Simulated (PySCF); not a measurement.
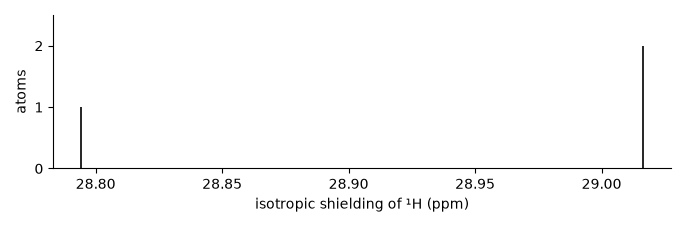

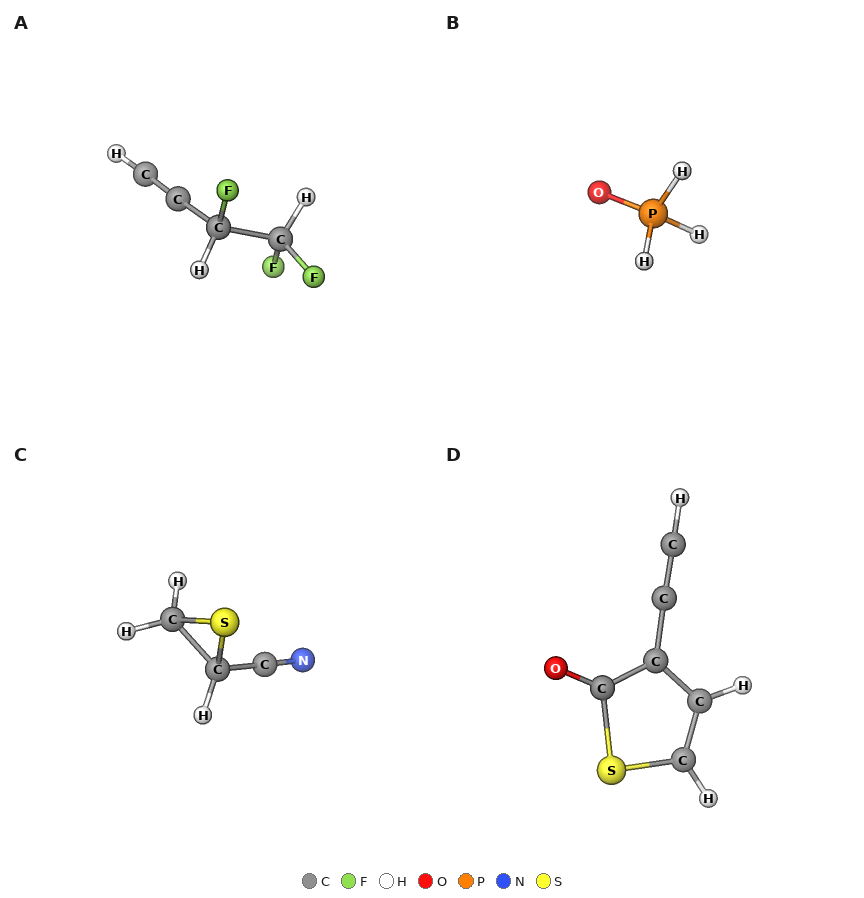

The sticks are computed shieldings of one of the molecules, for one fixed geometry (GFN2-xTB) with near-equal lines merged to their mean. Low shielding means a high chemical shift. Method: GIAO PBE0/pcSseg-1 NMR shielding, non-relativistic, gas phase (PySCF 2.14.0).

Which molecule gives this pattern?

C, `N#C[C@@H]1CS1`. Its 3 H atoms give lines at 28.79, 29.02 (2 atoms) ppm.

The geometry is semi-empirical. Around P such bond lengths and angles can be off by a tenth of an ångström or more and by several degrees, and values that hang on the shape move with them.

Cost: 4 timed runs behind this (PBE0/pcSseg-1 NMR shielding; inputs of 5 to 11 atoms) took 2.1 to 26 s of wall time each, on one thread of various Arm Neoverse processors. The hosts were shared, so the times are rough.
